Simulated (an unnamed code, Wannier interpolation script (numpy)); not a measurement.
# honeycomb InBi sheet capped with H on both sides: topological class of the filled bands

Aim: the topological invariants of the filled bands of honeycomb InBi sheet capped with H on both sides with spin–orbit coupling.

Main program and level: unnamed code; PBE, plane waves, spinors with spin–orbit coupling.

### Step 1. Set-up

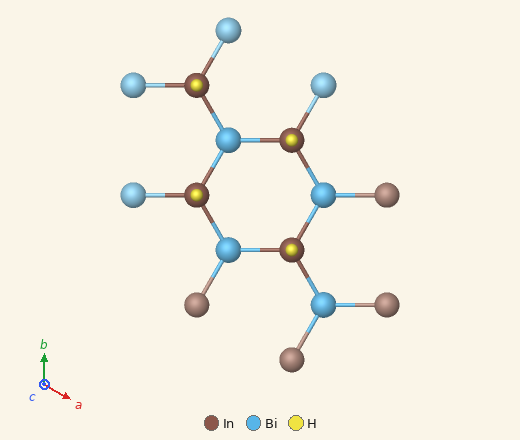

The cell as given, from above (indium brown, bismuth blue, hydrogen yellow). 2×2×1 cells are drawn. Some periodic images of atoms are drawn too.

The cell holds 4 atoms: 1 In, 1 Bi and 2 H. Cell: a = 5.160 Å, b = 5.160 Å, c = 17.120 Å, α = 90.0°, β = 90.0°, γ = 120.0°. own sheet built from covalent radii, 13 A of vacuum; start for a relaxation. Vacuum lies along c.

 

### Step 2. Coarse relaxation

The built sheet is only a guess, so atoms and in-plane cell are relaxed first, cheaply: no spin–orbit coupling and a coarse mesh. The height of the cell is held.

Input file input.yaml:

```yaml
crystal:
  lattice:
    - [5.159978, 0.0, 0.0]
    - [-2.579989, 4.468672, 0.0]
    - [0.0, 0.0, 17.12]
  atoms:
    - { symbol: In, position: [0.33333333, 0.66666667, 0.51839953] }
    - { symbol: Bi, position: [0.66666667, 0.33333333, 0.4833528] }
    - { symbol: H, position: [0.33333333, 0.66666667, 0.61945093] }
    - { symbol: H, position: [0.66666667, 0.33333333, 0.37879673] }
kpoints:
  mp_grid: { grid: [4, 4, 1] }
scf:
  occupations: { method: fermi_dirac, width: 0.05 }
  max_iter: 100
hamiltonian:
  xc: pbe
relax:
  adjacent_minimum: "off"
  f_tol: 0.05
  max_steps: 40
  cell: { fix: [c, alpha, beta] }
```

The run is started by

```console
> dft run input.yaml --threads 4 --pin off --max-ram 10240MiB --backend cpu --events-out ev --progress --plain --runs-dir out
```

Numbers of over 12 decimals in the logs are rounded to 6 here.

The log of the run:

```text
Engine: dft, x86_64-unknown-linux-gnu
Pseudopotentials: kind: paw
Pseudopotential: In, paw, valence charge 13, recommended cutoff 420 eV (normal), In.paw
Pseudopotential: Bi, paw, valence charge 15, recommended cutoff 420 eV (normal), Bi.paw
Pseudopotential: H, paw, valence charge 1, recommended cutoff 420 eV (normal), H.paw
Functional definition: PBE
  parameter kappa = 0.804
[...]
cell:  # Å, volume = 357.9488 Å³
    - [4.913526, -1.824109048811817e-17, 0]
    - [-2.456763, 4.255239, 0]
    - [0, 0, 17.12]
  atoms:
    - { symbol: In, position: [0.333333, 0.666667, 0.525036] }
    - { symbol: Bi, position: [0.666667, 0.333333, 0.476210] }
    - { symbol: H, position: [0.333333, 0.666667, 0.627280] }
    - { symbol: H, position: [0.666667, 0.333333, 0.371474] }
[key lines of the parts left out:]
SCF converged after 7 iterations
Free energy (F): -18024.867736 eV
Fermi energy:    -2.434079 eV
P = ⅓ Tr σ = -0.0042 GPa (-0.042 kbar)
```

It took 11 s on 4 threads of Intel Xeon Platinum 8488C (Sapphire Rapids), shared host; peak memory 0.72 GiB.

Relaxation path:

| step | energy less that of the first step (eV) | largest force component (eV/Å) | pressure (GPa) | volume (Å³) |
| --- | --- | --- | --- | --- |
| 1 | 0.0000 | 0.3776 | -0.21 | 394.76 |
| 2 | -0.0210 | 0.5328 | -0.49 | 382.90 |
| 3 | -0.0762 | 0.0616 | -0.30 | 379.02 |
| 4 | -0.0985 | 0.0818 | -0.12 | 368.02 |
| 5 | -0.1063 | 0.0725 | 0.01 | 358.46 |
| 6 | -0.1068 | 0.0036 | 0.00 | 357.95 |
| 7* | -0.1039 | 0.0042 | 0.00 | 357.95 |

Relaxation steps marked * repeat the geometry before them on a plane-wave basis chosen anew for their cell, so energy and pressure can jump there.

Forces are held to the 6 operations that the run works with; a distortion that breaks them can't arise in this run.

| cell as run | before | after | change |
| --- | --- | --- | --- |
| a (Å) | 5.160 | 4.914 | -4.8 % |
| b (Å) | 5.160 | 4.914 | -4.8 % |

The atoms that moved most (Å, along periodic axes as changes of fractional coordinates times the final cell, across vacuum about the mean position):

| atom | dx | dy | dz | length |
| --- | --- | --- | --- | --- |
| H3 | 0.000 | 0.000 | 0.134 | 0.134 |
| H4 | 0.000 | 0.000 | -0.125 | 0.125 |
| Bi2 | 0.000 | 0.000 | -0.122 | 0.122 |
| In1 | 0.000 | 0.000 | 0.114 | 0.114 |

Final coordinates:

```cif
data_structure
_symmetry_space_group_name_H-M 'P 1'
_symmetry_Int_Tables_number 1
_cell_length_a 4.9135
_cell_length_b 4.9135
_cell_length_c 17.1200
_cell_angle_alpha 90.000
_cell_angle_beta 90.000
_cell_angle_gamma 120.000
_cell_volume 357.95
loop_
_atom_site_label
_atom_site_type_symbol
_atom_site_fract_x
_atom_site_fract_y
_atom_site_fract_z
_atom_site_occupancy
In1 In 0.33333 0.66667 0.52504 1
Bi2 Bi 0.66667 0.33333 0.47621 1
H3 H 0.33333 0.66667 0.62728 1
H4 H 0.66667 0.33333 0.37147 1
```

### Step 3. Relaxation

A finer mesh and a tighter force limit carry the relaxation on; a new start also renews the basis for the changed cell.

Input file input.yaml:

```yaml
crystal:
  lattice:
    - [4.9135262771, 0.0, 0.0]
    - [-2.4567631386, 4.2552385782, 0.0]
    - [0.0, 0.0, 17.12]
  atoms:
    - { symbol: In, position: [0.3333333333, 0.6666666667, 0.5250360957] }
    - { symbol: Bi, position: [0.6666666667, 0.3333333333, 0.4762102314] }
    - { symbol: H, position: [0.3333333333, 0.6666666667, 0.627279874] }
    - { symbol: H, position: [0.6666666667, 0.3333333333, 0.3714737888] }
kpoints:
  mp_grid: { grid: [6, 6, 1] }
scf:
  occupations: { method: fermi_dirac, width: 0.05 }
  max_iter: 100
hamiltonian:
  xc: pbe
relax:
  adjacent_minimum: "off"
  f_tol: 0.01
  max_steps: 60
  cell: { fix: [c, alpha, beta] }
```

The log of the run:

```text
[...]
Crystal: 4 atoms, lattice volume = 357.949 Å³
Basis set: ecut = 420 eV, 6999 PW (Γ), exchange–correlation on 72×72×240 points (8 copies of the dense FFT grid, shifted against one another)
Bands: 19, of which v1, the nominal top of the filled ones, is band 15 counted from 1 (14 counted from 0)
Symmetry: 6 space group operations
[...]
k-points: 7 of 36 (time reversal used)
[...]
--- Relaxed structure (3 steps of the walk, 2 accepted, 1 SCFs on fresh bases) ---
[...]
cell:  # Å, volume = 356.1567 Å³
    - [4.901211, 2.8795268415555318e-11, 0]
    - [-2.450605, 4.244573, 0]
    - [0, 0, 17.12]
  atoms:
    - { symbol: In, position: [0.333333, 0.666667, 0.525490] }
    - { symbol: Bi, position: [0.666667, 0.333333, 0.475728] }
    - { symbol: H, position: [0.333333, 0.666667, 0.627776] }
    - { symbol: H, position: [0.666667, 0.333333, 0.371006] }
[key lines of the parts left out:]
SCF converged after 5 iterations
Free energy (F): -18024.935404 eV
Fermi energy:    -2.412077 eV
P = ⅓ Tr σ = -0.0308 GPa (-0.308 kbar)
```

Wall time 3.6 s (4 threads); peak memory 0.74 GiB.

Relaxation path:

| step | energy less that of the first step (eV) | largest force component (eV/Å) | pressure (GPa) | volume (Å³) |
| --- | --- | --- | --- | --- |
| 1 | 0.0000 | 0.0168 | -0.04 | 357.95 |
| 2 | 0.0020 | 0.1221 | -0.09 | 355.64 |
| 3 | -0.0009 | 0.0081 | -0.03 | 356.16 |
| 4* | -0.0007 | 0.0082 | -0.03 | 356.16 |

Relaxation steps marked * repeat the geometry before them on a plane-wave basis chosen anew for their cell, so energy and pressure can jump there. Relaxation step 2 was tried and not accepted.

Forces are held to the 6 operations that the run works with; a distortion that breaks them can't arise in this run.

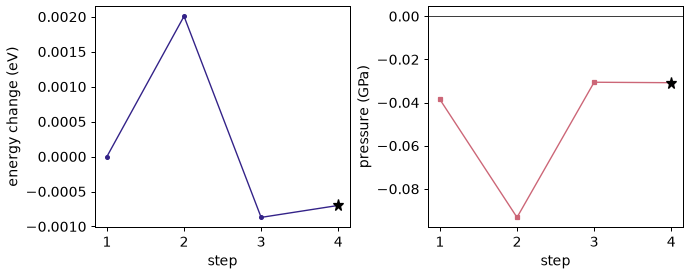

Energy and pressure along the relaxation. Stars mark steps on a basis chosen anew.

| cell as run | before | after | change |
| --- | --- | --- | --- |
| a (Å) | 4.914 | 4.901 | -0.3 % |
| b (Å) | 4.914 | 4.901 | -0.3 % |

The relaxations use PAW potentials, the runs below norm-conserving ones.

### Step 4. SCF on spinors, the unnamed code

Spin–orbit coupling can change the order of the bands, so the run uses two-component states.

Input file input.yaml:

```yaml
crystal:
  lattice:
    - [4.9012107559, 0.0, 0.0]
    - [-2.450605378, 4.2445730239, 0.0]
    - [0.0, 0.0, 17.12]
  atoms:
    - { symbol: In, position: [0.3333333333, 0.6666666667, 0.525490123] }
    - { symbol: Bi, position: [0.6666666667, 0.3333333333, 0.4757278919] }
    - { symbol: H, position: [0.3333333333, 0.6666666667, 0.6277760084] }
    - { symbol: H, position: [0.6666666667, 0.3333333333, 0.3710059666] }
kpoints:
  mp_grid: { grid: [5, 5, 1] }
  band_path:
    path:
      - [0.0, 0.0, 0.0]
      - [0.5, 0.0, 0.0]
      - [0.3333333333, 0.3333333333, 0.0]
      - [0.0, 0.0, 0.0]
    npoints: 15
scf:
  occupations: { method: fermi_dirac, width: 0.05 }
  n_extra_bands: 12
  max_iter: 120
hamiltonian:
  xc: pbe
  pseudopotentials: { kind: nc_fr }
magnetization:
  noncollinear: true
  spin_orbit: true
basis:
  ecutwfc: 780.0
output:
  write_bands: true
  eigenvalues: true
checkpoint:
  write: ck
```

The log of the run:

```text
Warning: basis.ecutwfc = 780 eV is below the records' recommended 979.609905 eV, and the density's cutoff is lower with it unless basis.ecutrho_ratio is high enough to keep the records' density cutoff: compare with a run at a higher cutoff
[...]
k-point 0: bands = [... 26 lower, -3.1458, -3.1458, -2.2468, -2.2468, -1.9641, -1.9641, 0.9053, 0.9053, ... 8 higher]
  k-point 1: bands = [... 26 lower, -4.0262, -3.8428, -2.9289, -2.8939, -0.8320, -0.7650, 0.7880, 0.8762, ... 8 higher]
  k-point 2: bands = [... 26 lower, -4.3671, -4.2249, -3.3958, -3.3905, -0.8069, -0.7848, 0.9427, 0.9860, ... 8 higher]
  k-point 4: bands = [... 26 lower, -4.5493, -4.2880, -4.0361, -3.8910, 0.1553, 0.4634, 0.9307, 1.4043, ... 8 higher]
[key lines of the parts left out:]
SCF converged after 9 iterations
Magnetization: |M| = 0.0000 μB,  M = (+0.0000, +0.0000, +0.0000) μB
Free energy (F): -4059.572431 eV
Fermi energy:    -2.105418 eV
```

It took 38 s on 4 threads; peak memory 2.9 GiB; 2.5 min of CPU time.

This step gave:

| Property | Result |
| --- | --- |
| Fermi energy | -2.105 eV |
| gap, the smaller of mesh and path | 0.282 eV |

The run, held to time reversal, converged; its Fermi energy lies at -2.11 eV on this program's zero.

The cutoff lies under the one recommended for these potentials, to save time; total energies need not be converged at it.

### Step 5. Topological invariants

The run restarts from the converged density, follows the filled states over planes of the zone, and reads parities where the symmetry of the state allows it.

input.yaml, the sections that differ from step 4:

```yaml
kpoints:
  mp_grid: { grid: [5, 5, 1] }
checkpoint:
  read: ck
output:
  topological_invariants: true
# crystal, scf, hamiltonian, magnetization, basis: as in step 4
```

The log of the run:

```text
[...]
Crystal: 4 atoms, lattice volume = 356.157 Å³
Basis set: ecut = 780 eV, 17609 PW (Γ)
Bands: 42, of which v1, the nominal top of the filled ones, is band 30 counted from 1 (29 counted from 0)
Symmetry: 6 space group operations + 6 with time reversal
[...]
k-points: 5 of 25 (time reversal used)
[...]
--- Topological invariants of the lowest 30 bands, as many as the electrons (of this functional, at the state reached) ---
  two sampled axes: the sheet's index is ν = 1
  bands 30 and 31 are separated throughout the plane, as estimated from the states at the SCF's k-points
  smallest direct gap kept (no minimum is searched for): 0.2827 eV, known to 2.3e-4 eV, at k = (0.0000, 0.0000, 0.0000) in reciprocal vectors
  plane       ν
  k3 = 0      1
[key lines of the parts left out:]
Converged-ψ floor refinement (derivative, response, wavefunction or occupation consumer): ⟨swp⟩=7.8  Hψ=1802  notcnv=0
SCF converged after 3 iterations
Magnetization: |M| = 0.0000 μB,  M = (+0.0000, +0.0000, +0.0000) μB
Free energy (F): -4059.572431 eV
Fermi energy:    -2.105445 eV
```

Elapsed: 23 s, on 4 threads; peak memory 2.5 GiB.

Planes of the zone:

| normal | place | result |
| --- | --- | --- |
| b3 | centre | ν = 1 |

The Z₂ index is 1: the filled bands are those of a quantum spin Hall system, with protected edge states across the direct gap.

### Step 6. Outcome

```yaml
direct_gap_between_filled_and_empty_bands: open
z_index_of_the_sheet: 1
```

What this shows: The Z₂ index is 1: the filled bands are those of a quantum spin Hall system, with protected edge states across the direct gap. Semilocal functionals can invert narrow gaps falsely.

[Logs and program files are shortened in this print: banners, set-up blocks, solver, clock and traceback lines can be left out without a mark of their own.]

[Logs are printed without paths, hosts, clocks, repeated set-up lines and the standing remarks that a program may print on its own settings, such as how far it seeks lower states.]

[Hosts, paths, dates, database ids (printed as entryN), source tags and the programs' standing remarks are cut or masked in the printed files.]

[Where a cell is said to come from a database of computed structures, the database is the Materials Project.]

[Lattice constants of own cells that a recipe calls measured were typed without a cited source.]
